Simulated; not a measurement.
# C3N4 (graphitic carbon nitride, triazine, flat): band gap by G0W0 on PBE

Aim: the quasiparticle gap of C3N4 (graphitic carbon nitride, triazine, flat), starting from PBE.

Calculated with an electronic-structure code; PBE, then G0W0 on it, plane waves, PAW.

## (1) Starting point

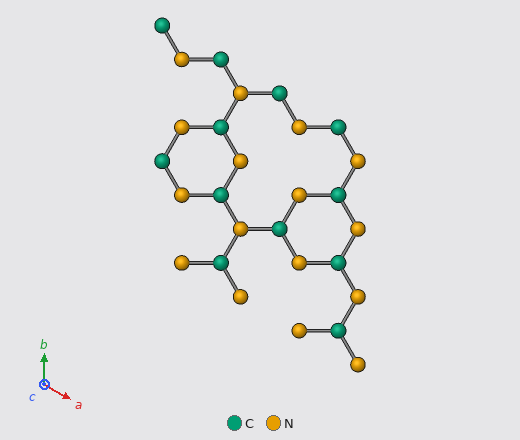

Start, viewed from above; carbon teal, nitrogen orange. 2×2×1 cells are drawn.

The cell holds 7 atoms: 3 C and 4 N. Its edges and angles: a = 4.780 Å, b = 4.780 Å, c = 27.200 Å, α = 90.0°, β = 90.0°, γ = 120.0°. Vacuum lies along c.

Coordinates:

```xyz
7
Lattice="4.7800 0.0000 0.0000 -2.3900 4.1396 0.0000 0.0000 0.0000 27.2000" Properties=species:S:1:pos:R:3
C    -1.1950    3.4497   13.6000
C     2.3900    1.3799   13.6000
C     1.1950    3.4497   13.6000
N     1.1950    0.6899   13.6000
N     0.0000    2.7597   13.6000
N     3.5850    0.6899   13.6000
N     2.3900    2.7597   13.6000
```

The start is a generated structure, not a measured one. The Coulomb interaction is cut off across the vacuum.

## (2) Relaxation

The structure is relaxed first.

This step: DFT, PBE, plane waves, PAW; PAW set soft_1.

The input, input.yaml:

```yaml
crystal:
  lattice:
    - [4.78, 0.0, 0.0]
    - [-2.39, 4.1396014301, 0.0]
    - [0.0, 0.0, 27.2]
  atoms:
    - { symbol: C, position: [0.1666666667, 0.8333333333, 0.5] }
    - { symbol: C, position: [0.6666666667, 0.3333333333, 0.5] }
    - { symbol: C, position: [0.6666666667, 0.8333333333, 0.5] }
    - { symbol: "N", position: [0.3333333333, 0.1666666667, 0.5] }
    - { symbol: "N", position: [0.3333333333, 0.6666666667, 0.5] }
    - { symbol: "N", position: [0.8333333333, 0.1666666667, 0.5] }
    - { symbol: "N", position: [0.8333333333, 0.6666666667, 0.5] }
  periodic: [true, true, false]
kpoints:
  mp_grid: { grid: [6, 6, 1] }
hamiltonian:
  xc: pbe
  pseudopotentials: { kind: paw, paw: { folder: soft_1 } }
scf:
  occupations: { method: fermi_dirac, width: 0.02 }
relax:
  f_tol: 0.01
  max_steps: 100
  cell: {}
output:
  write_density: true
  write_potential: true
  elf: true
  volumetric_format: npy
```

On the command line:

```sh
dft run input.yaml --threads 4 --pin off --max-ram 17510MiB --backend cpu --events-out ev --progress --plain --runs-dir out
```

Numbers of over 12 decimals in the logs are rounded to 6 here.

The log of the run:

```text
Engine: dft, aarch64-unknown-linux-gnu
Pseudopotentials: kind: paw
Pseudopotential: C, paw, valence charge 4, recommended cutoff 420 eV (normal), soft_1/C.paw
Pseudopotential: N, paw, valence charge 5, recommended cutoff 420 eV (normal), soft_1/N.paw
Functional definition: PBE
  parameter kappa = 0.804
  parameter beta = 0.066725
  exchange = pbe_x(kappa = kappa, mu = beta*pi^2/3)
  correlation = pbe_c(beta = beta)
Crystal: 7 atoms, lattice volume = 538.214 Å³
Basis set: ecut = 420 eV, 10381 PW (Γ), exchange–correlation on 64×64×384 points (8 copies of the dense FFT grid, shifted against one another)
Bands: 23, of which v1, the nominal top of the filled ones, is band 16 counted from 1 (15 counted from 0)
Symmetry: 12 space group operations
Space group: P-6m2 (ITA 187), of the structure as read, at distance tolerance 8.1e-5 Å
k-points: 7 of 36 (time reversal used)
Non-local potential: C, projectors of the file, l = 0: 2, l = 1: 2, l = 2: 1
Non-local potential: N, projectors of the file, l = 0: 2, l = 1: 2, l = 2: 1
PAW form: soft (Blöchl's): semilocal exchange-correlation on the pseudo side does not see the compensation charge
PAW one-centre angular grid: C, 110 points (default); XC on 64 Gauss nodes
PAW one-centre angular grid: N, 110 points (default); XC on 64 Gauss nodes
Initial density: superposition of atomic densities (neutral atoms: chi_scale 0, normalization atom)
Initial wavefunctions: pseudopotential atomic-orbital guess
Functional: x = pbe(κ = 0.804, μ = 0.219515), c = pbe(β = 0.066725)
SCF iter   1: F=—  HF=-2289.539065 eV  |F-HF|=—  |Δ(HF+E_count)|=         —  Δρ=5.19e-2  dr2=1.31e1  ethr=3.10e-3  ⟨swp⟩=11.3  Hψ=1176  notcnv=0
preconditioner: auto → Resta (q_TF=auto, 1.704 Å⁻¹)  ε∞=1.3  [insulator: Δε(μ)=2.880 eV  Ē_g=16.207 eV  σ=0.020 eV  W_gap=1.00  n_scr=56 (ndim 8)  ℏωp=9.1 eV  f_vac=0.833  D(μ)=0.00/eV (n_scr^D=0)  ε∞_Penn≈1.3  vacuum switching on, ρ_ref=1.9e-2 e/Å³]
SCF iter   2: F=—  HF=-2286.380900 eV  |F-HF|=—  |Δ(HF+E_count)|=    3.16e0  Δρ=3.28e-2  dr2=4.10e0  ethr=3.10e-3  ⟨swp⟩=4.6  Hψ=494  notcnv=0  defer=15
SCF iter   3: F=—  HF=-2285.519103 eV  |F-HF|=—  |Δ(HF+E_count)|=   8.62e-1  Δρ=1.15e-2  dr2=5.09e-1  ethr=3.10e-3  ⟨swp⟩=3.4  Hψ=396  notcnv=0  defer=12
SCF iter   4: F=—  HF=-2285.409690 eV  |F-HF|=—  |Δ(HF+E_count)|=   1.09e-1  Δρ=4.71e-3  dr2=6.38e-2  ethr=1.59e-3  ⟨swp⟩=2.9  Hψ=329  notcnv=0  defer=12
SCF iter   5: F=—  HF=-2285.399273 eV  |F-HF|=—  |Δ(HF+E_count)|=   1.04e-2  Δρ=1.34e-3  dr2=2.96e-3  ethr=1.99e-4  ⟨swp⟩=3.3  Hψ=356  notcnv=0  defer=12
SCF iter   6: F=—  HF=-2285.399771 eV  |F-HF|=—  |Δ(HF+E_count)|=   4.97e-4  Δρ=2.39e-4  dr2=1.21e-4  ethr=9.26e-6  ⟨swp⟩=3.0  Hψ=306  notcnv=0  defer=12
SCF iter   7: F=—  HF=-2285.399821 eV  |F-HF|=—  |Δ(HF+E_count)|=   5.08e-5  Δρ=3.02e-5  dr2=2.51e-6  ethr=3.78e-7  ⟨swp⟩=2.3  Hψ=277  notcnv=0  defer=12
SCF iter   8: F=—  HF=-2285.399968 eV  |F-HF|=—  |Δ(HF+E_count)|=   1.47e-4  Δρ=8.21e-6  dr2=1.95e-7  ethr=7.85e-9  ⟨swp⟩=3.1  Hψ=346  notcnv=0  defer=12
SCF iter   9: F=-2285.399968 eV  HF=-2285.399968 eV  |F-HF|=1.21e-9  |Δ(HF+E_count)|=   5.31e-8  Δρ=8.51e-7  dr2=1.85e-9  ethr=3.13e-10  ⟨swp⟩=11.9  Hψ=1251  notcnv=0
SCF 1 converged in 9 iterations: F = -2285.399968 eV  dr2 = 1.85e-9
  greatest PAW one-centre occupation: 0.806 electrons in one spin orbital (limit 2), on the N atom at site 5 (counted from 0), in its partial waves of l = 0
relax step   1: F+E_penalty+E_count = -2285.39996833 eV  Δ(F+E_penalty+E_count) = +0.000e0 eV  max|allowed force component| = 6.611e0 eV/Å  Δτ_max = 0.0000 Å  P = -3.310 N/m  Ω = 538.214 Å³  fix = [c, alpha, beta]  reactions: c -0.000 N/m  (9 SCF iters, dr2 threshold 1.00e-7 eV, accepted)
[...]
relax step   2: F+E_penalty+E_count = -2286.10269854 eV  Δ(F+E_penalty+E_count) = -7.027e-1 eV  max|allowed force component| = 2.780e0 eV/Å  Δτ_max = 0.0461 Å  P = -0.921 N/m  Ω = 534.765 Å³  energy of the carried Pulay correction = +1.067e-3 eV  fix = [c, alpha, beta]  reactions: c -0.000 N/m  (7 SCF iters, dr2 threshold 7.00e-7 eV, accepted)
[...]
relax step   3: F+E_penalty+E_count = -2286.25833168 eV  Δ(F+E_penalty+E_count) = -1.556e-1 eV  max|allowed force component| = 1.431e-1 eV/Å  Δτ_max = 0.0344 Å  P = +0.788 N/m  Ω = 536.170 Å³  energy of the carried Pulay correction = +6.316e-4 eV  fix = [c, alpha, beta]  reactions: c +0.000 N/m  (7 SCF iters, dr2 threshold 7.00e-7 eV, accepted)
[...]
relax step   4: F+E_penalty+E_count = -2286.25931578 eV  Δ(F+E_penalty+E_count) = -9.841e-4 eV  max|allowed force component| = 1.088e-1 eV/Å  Δτ_max = 0.0007 Å  P = -0.300 N/m  Ω = 539.386 Å³  energy of the carried Pulay correction = -3.608e-4 eV  fix = [c, alpha, beta]  reactions: c -0.000 N/m  (6 SCF iters, dr2 threshold 7.00e-7 eV, accepted)
[...]
relax step   5: F+E_penalty+E_count = -2286.26000087 eV  Δ(F+E_penalty+E_count) = -6.851e-4 eV  max|allowed force component| = 1.719e-2 eV/Å  Δτ_max = 0.0012 Å  P = +0.005 N/m  Ω = 538.524 Å³  energy of the carried Pulay correction = -9.556e-5 eV  fix = [c, alpha, beta]  reactions: c +0.000 N/m  (4 SCF iters, dr2 threshold 7.00e-7 eV, accepted)
[...]
relax step   6: F+E_penalty+E_count = -2286.25999340 eV  Δ(F+E_penalty+E_count) = +7.473e-6 eV  max|allowed force component| = 3.698e-4 eV/Å  Δτ_max = 0.0004 Å  P = -0.001 N/m  Ω = 538.590 Å³  energy of the carried Pulay correction = -1.158e-4 eV  fix = [c, alpha, beta]  reactions: c -0.000 N/m  (4 SCF iters, dr2 threshold 1.85e-8 eV, accepted)
[...]
relax step   7: F+E_penalty+E_count = -2286.26007215 eV  Δ(F+E_penalty+E_count) = -7.875e-5 eV  max|allowed force component| = 4.256e-4 eV/Å  Δτ_max = 0.0000 Å  P = +0.003 N/m  Ω = 538.590 Å³  fix = [c, alpha, beta]  reactions: c +0.000 N/m  stress off target by 2.62e-3 N/m on what of the cell is left free  SCF on the basis re-selected at this cell (its energy is not comparable with the rows above)  (7 SCF iters)
basis re-selected at this cell: Δ(F+E_penalty+E_count) = -7.875e-5 eV, ΔP = +0.003 N/m vs the last step (what re-selecting the basis moved, of the pressure what is left beyond the Pulay correction that the steps carried, after the strain that the cell walked since its last selection, with what the two solves' SCF thresholds leave and, on support functions, any second-order correction that the steps lacked; it is no m [...]
WARN: The output density's exchange-correlation potential varies sharply where the density is thin. Do not read a vacuum level from v_tot or v_xc, or from such a field of the output density. On a cell that repeats whose density bears no net charge and no dipole along the vacuum's axis use v_es (v_loc + v_h of the components); under efield.dipole_correction with no amplitude use v_es + v_field, which holds any externa [...]
SCF converged after 7 iterations
an eigenvalue changed by more than its tolerance at an iteration that met the thresholds in force, so the SCF went on 2 times, its first undamped step at iteration 6: the last check found none over its tolerance
Free energy (F): -2286.260072 eV
Harris-Foulkes:  -2286.260072 eV  (|F-HF|=2.73e-11)
Internal energy: -2286.260072 eV  (E = F + TS)
E sigma→0 (E₀):  -2286.260072 eV
Fermi energy:    -3.696658 eV
--- Per-component energies (eV) ---
  E_band       = -456.148482
  E_kinetic    = 780.592154
  E_local      = -30492.487576  (includes V_loc(G=0)·N_el)
  E_nonlocal   = 210.213672
  E_hartree    = 14809.396589
  E_xc         = -373.412309
  E_vxc        = -467.716157  (∫ρ·V_xc dr)
  E_paw        = -813.223536  (= ΣΔE_a)
  E_vpaw       = -105.547557  (= ΣTr[D̂ρ^β])
  E_aug_tail   = 0.003841  (compensation charges beyond the density's cutoff)
  E_ewald      = 13592.657093
  E_smearing   = -0.000000  (= −TS)
  E_closure    = 0.000000  (closes the sum)
  Σ components = -2286.260072   (vs F -2286.260072, Δ=0.00e0)
--- Forces (eV/Å), atoms counted from 1 ---
  atom   1  C      0.00033140     0.00019133     0.00000000
  atom   2  C      0.00000000    -0.00038267    -0.00000000
  atom   3  C     -0.00033140     0.00019133    -0.00000000
  atom   4  N      0.00036856    -0.00021279     0.00000000
  atom   5  N     -0.00000000     0.00042558     0.00000000
  atom   6  N     -0.00036856    -0.00021279    -0.00000000
  atom   7  N      0.00000000     0.00000000     0.00000000
  max |Σ_I F_I| component: 7.86e-16 eV/Å
--- 2D stress c σ (N/m, compression-positive) ---
        0.002618      -0.000000      -0.000000
       -0.000000       0.002618      -0.000000
       -0.000000      -0.000000       0.000000
  P = ½ c Tr σ = 0.0026 N/m
--- Band table (eV; the first three rows and the last of 7) ---
  k-point 0: bands = [... 12 lower, -8.1517, -7.1652, -4.5161, -4.5161, -2.8775, -2.8775, -0.9306 (-0.9306°), -0.2200 (-0.2258°), ... 3 higher]
  k-point 1: bands = [... 12 lower, -8.2134, -6.8902, -5.0596, -4.6233, -2.6931, -2.3839, -0.6881 (-0.6882°), 0.0232 (0.0174°), ... 3 higher]
  k-point 2: bands = [... 12 lower, -8.3288, -6.7323, -6.3939, -4.8440, -2.3145, -1.3321, 0.0145 (0.0145°), 0.7474 (0.7419°), ... 3 higher]
  k-point 6: bands = [... 12 lower, -7.9723, -7.9235, -6.2084, -5.5847, -2.4982, 0.0334, 1.6237 (1.6237°), 1.7952 (1.7951°), ... 3 higher]
  ° read free of the cell's end (the report's vacuum.weakly_bound_levels)
--- Relaxed structure (6 steps of the walk, 6 accepted, 1 SCFs on fresh bases) ---
  F+E_penalty+E_count = -2286.26007215 eV   max|allowed force component| = 4.256e-4 eV/Å   (the final SCF, on the basis selected at the relaxed cell)
  cell:  # Å, volume = 538.5901 Å³
    - [4.781668, 0, 0]
    - [-2.390834, 4.141046, 0]
    - [0, 0, 27.2]
  atoms:
    - { symbol: C, position: [0.186525, 0.843262, 0.5] }
    - { symbol: C, position: [0.656738, 0.313475, 0.5] }
    - { symbol: C, position: [0.656738, 0.843262, 0.5] }
    - { symbol: N, position: [0.336804, 0.163196, 0.5] }
    - { symbol: N, position: [0.336804, 0.673607, 0.5] }
    - { symbol: N, position: [0.826393, 0.163196, 0.5] }
    - { symbol: N, position: [0.833333, 0.666667, 0.5] }
```

It took 15 s on 4 threads of Arm Neoverse V1, shared host; peak memory 0.71 GiB.

Step by step:

```csv
step,energy less that of the first step (eV),largest force component (eV/Å),volume (Å³)
1,0.0000,6.6114,538.21
2,-0.7027,2.7804,534.77
3,-0.8584,0.1431,536.17
4,-0.8593,0.1088,539.39
5,-0.8600,0.0172,538.52
6,-0.8600,0.0004,538.59
7*,-0.8601,0.0004,538.59
```

Relaxation steps marked * repeat the geometry before them on a plane-wave basis chosen anew for their cell, so energy and pressure can jump there.

Forces are held to the 12 operations that the run works with; a distortion that breaks them can't arise in this run.

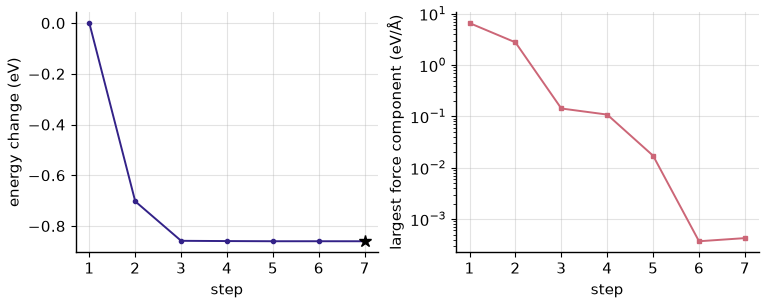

Energy and largest force along the relaxation. Stars mark steps on a basis chosen anew.

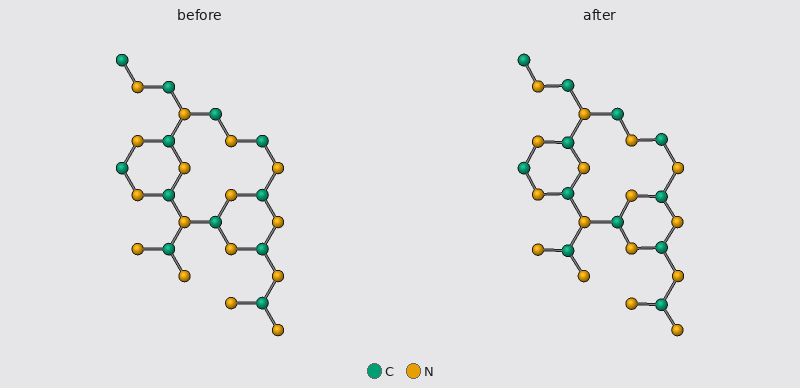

The structure before and after the relaxation, drawn at the same scale.

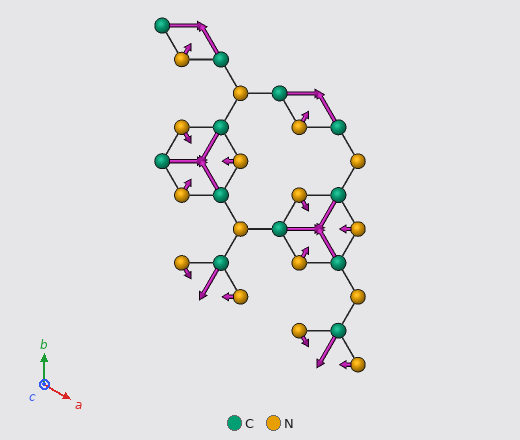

Displacements in the relaxation, exaggerated, measured against the changing cell; the longest in the cell stands for 0.08 Å. 2×2×1 cells are drawn.

```csv
cell as run,before,after,change
a (Å),4.780,4.782,+0.0 %
b (Å),4.780,4.782,+0.0 %
```

The atoms that moved most (Å, along periodic axes as changes of fractional coordinates times the final cell, across vacuum about the mean position):

```
atom      dx      dy     dz  length
  C3  -0.071   0.041  0.000   0.082
  C1   0.071   0.041  0.000   0.082
  C2   0.000  -0.082  0.000   0.082
  N6  -0.025  -0.014  0.000   0.029
  N4   0.025  -0.014  0.000   0.029
  N5   0.000   0.029  0.000   0.029
```

The program's warnings for this run: xc potential rough in thin density.

## (3) Bands along the symmetry lines

Levels along a band path and on the mesh show where this functional puts the band edges.

The cell differs from the one that the last finished run ended in (c 27.200 → 23.200 Å).

The input, input.yaml:

```yaml
crystal:
  lattice:
    - [4.7816677628, 0.0, 0.0]
    - [-2.3908338814, 4.141045755, 0.0]
    - [0.0, 0.0, 23.2]
  atoms:
    - { symbol: C, position: [0.1865246384, 0.8432623192, 0.5] }
    - { symbol: C, position: [0.6567376808, 0.3134753616, 0.5] }
    - { symbol: C, position: [0.6567376808, 0.8432623192, 0.5] }
    - { symbol: "N", position: [0.3368037031, 0.1631962969, 0.5] }
    - { symbol: "N", position: [0.3368037031, 0.6736074062, 0.5] }
    - { symbol: "N", position: [0.8263925938, 0.1631962969, 0.5] }
    - { symbol: "N", position: [0.8333333333, 0.6666666667, 0.5] }
  periodic: [true, true, false]
kpoints:
  mp_grid: { grid: [6, 6, 1] }
  band_path:
    path:
      - [0, 0, 0]
      - [0.5, 0, 0]
      - [0.3333333333333, 0.3333333333333, 0]
      - [0, 0, 0]
    npoints: 10
hamiltonian:
  xc: pbe
  pseudopotentials: { kind: paw, paw: { folder: soft_1 } }
scf:
  occupations: { method: fermi_dirac, width: 0.02 }
  n_extra_bands: 6
output:
  eigenvalues: true
  forces: true
  stress: true
  write_density: true
  write_potential: true
  elf: true
  volumetric_format: npy
```

The log of the run:

```text
[...]
Crystal: 7 atoms, lattice volume = 459.386 Å³
Basis set: ecut = 420 eV, 8879 PW (Γ), exchange–correlation on 64×64×320 points (8 copies of the dense FFT grid, shifted against one another)
Bands: 22, of which v1, the nominal top of the filled ones, is band 16 counted from 1 (15 counted from 0)
Symmetry: 12 space group operations
[...]
k-points: 7 of 36 (time reversal used)
[...]
SCF iter   1: F=—  HF=-2290.585877 eV  |F-HF|=—  |Δ(HF+E_count)|=         —  Δρ=5.71e-2  dr2=1.31e1  ethr=3.10e-3  ⟨swp⟩=11.4  Hψ=1163  notcnv=0
[...]
SCF iter   9: F=-2286.260259 eV  HF=-2286.260259 eV  |F-HF|=7.45e-9  |Δ(HF+E_count)|=   9.05e-8  Δρ=2.66e-6  dr2=1.84e-8  ethr=3.13e-10  ⟨swp⟩=25.1  Hψ=1940  notcnv=0
SCF 1 converged in 9 iterations: F = -2286.260259 eV  dr2 = 1.84e-8
[...]
NSCF: frozen V_eff on 31 k-points
[...]
SCF converged after 9 iterations
Free energy (F): -2286.260259 eV
[...]
Internal energy: -2286.260259 eV  (E = F + TS)
E sigma→0 (E₀):  -2286.260259 eV
Fermi energy:    -3.696714 eV
[...]
--- Forces (eV/Å), atoms counted from 1 ---
  atom   1  C      0.00028245     0.00016307     0.00000000
  atom   2  C     -0.00000000    -0.00032614     0.00000000
  atom   3  C     -0.00028245     0.00016307     0.00000000
  atom   4  N      0.00034800    -0.00020092     0.00000000
  atom   5  N     -0.00000000     0.00040184     0.00000000
  atom   6  N     -0.00034800    -0.00020092     0.00000000
  atom   7  N      0.00000000     0.00000000     0.00000000
  max |Σ_I F_I| component: 6.66e-16 eV/Å
--- 2D stress c σ (N/m, compression-positive) ---
        0.003068       0.000000       0.000000
        0.000000       0.003068       0.000000
        0.000000       0.000000       0.000000
  P = ½ c Tr σ = 0.0031 N/m
--- Band table (eV; the first three rows and the last of 7) ---
  k-point 0: bands = [... 12 lower, -8.1519, -7.1654, -4.5162, -4.5162, -2.8775, -2.8775, -0.9303 (-0.9306°), -0.2100 (-0.2248°), ... 2 higher]
  k-point 1: bands = [... 12 lower, -8.2134, -6.8902, -5.0596, -4.6234, -2.6931, -2.3840, -0.6878 (-0.6882°), 0.0332 (0.0184°), ... 2 higher]
  k-point 2: bands = [... 12 lower, -8.3288, -6.7324, -6.3940, -4.8442, -2.3145, -1.3321, 0.0148 (0.0145°), 0.7570 (0.7429°), ... 2 higher]
  k-point 6: bands = [... 12 lower, -7.9724, -7.9236, -6.2084, -5.5848, -2.4982, 0.0333, 1.6237 (1.6237°), 1.7953 (1.7951°), ... 2 higher]
  ° read free of the cell's end (the report's vacuum.weakly_bound_levels)
```

Elapsed: 6 s, on 4 threads; peak memory 0.66 GiB; 23 s of CPU time.

Reading the cycles: dr2 is the Hartree energy of the density residual (eV), the measure of convergence; HF is the Harris–Foulkes estimate of the energy, which meets the free energy F at convergence.

Numbers from this step:

```yaml
filled_bands: 16
gap: 1.639 eV
valence_top_at: Γ
conduction_bottom_at: Γ
least_direct_gap: 1.639 eV
cell_height: 23.20 Å
thickness_between_outer_atoms: 0 Å
ionisation_potential_top_face: 4.516 eV
electron_affinity_top_face: 2.877 eV
```

Over mesh and path the gap is 1.639 eV, direct, at k = Γ. The program's warnings for this run: xc potential rough in thin density.

The electronic bands at the labelled points (eV, zero at the top of the highest nominally filled band):

```csv
point,band 13,band 14,band 15,band 16,band 17,band 18,band 19,band 20
Γ,-3.64,-2.65,0.00,0.00,1.64,1.64,3.59,4.31
M,-3.87,-3.04,-2.19,-0.44,2.40,3.80,5.43,5.94
K,-3.46,-3.41,-1.69,-1.07,2.02,4.55,6.14,6.31
Γ,-3.64,-2.65,0.00,0.00,1.64,1.64,3.59,4.31
```

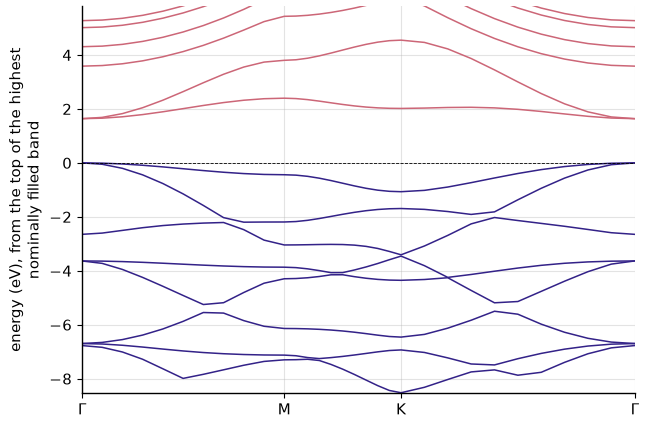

Electronic bands along the path; lines of filled and empty bands in two colours.

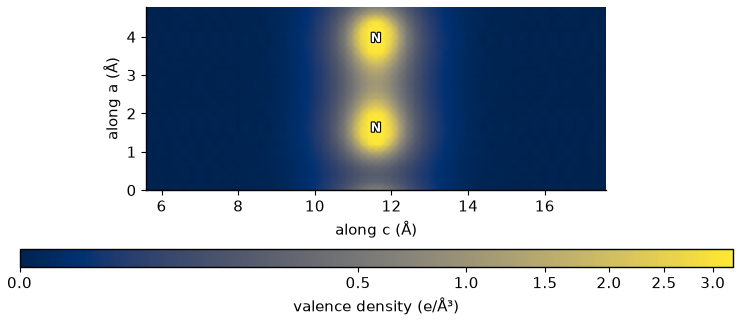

Valence density in the ca plane at fractional y = 0.163, with atoms of N within 0.2 Å of it. It is the smooth field of the valence electrons, not physical close to the nuclei. The colour scale is stretched toward low values. The far vacuum is left out of the map.

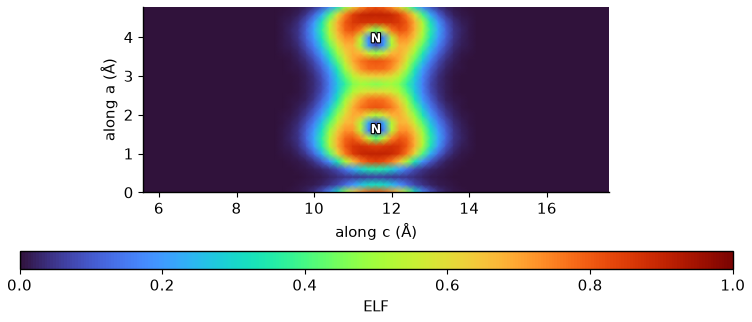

ELF in the ca plane at fractional y = 0.163, with atoms of N within 0.2 Å of it. It is the smooth field of the valence electrons, not physical close to the nuclei. The far vacuum is left out of the map.

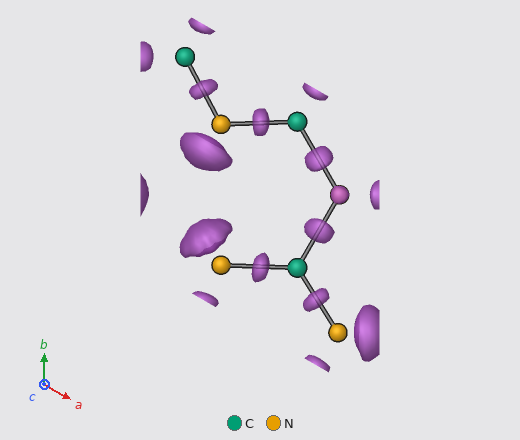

Surface of ELF = 0.85.

(Part 1 of 2 ends here.)

[Paths, hosts, dates, memory and timing lines, banners, echoed tables and standing remarks are left out of the program output.]

[Logs are printed without paths, hosts, clocks, repeated set-up lines and the standing remarks that a program may print on its own settings, such as how far it seeks lower states.]

[Runs of the session that timed out or met a known fault of the program may be left out.]

[Cells called generated may have been cut or substituted from an entry of the Crystallography Open Database or the Materials Project.]

[Hosts, paths, dates, database ids (printed as entryN), source tags and the programs' standing remarks are cut or masked in the printed files.]
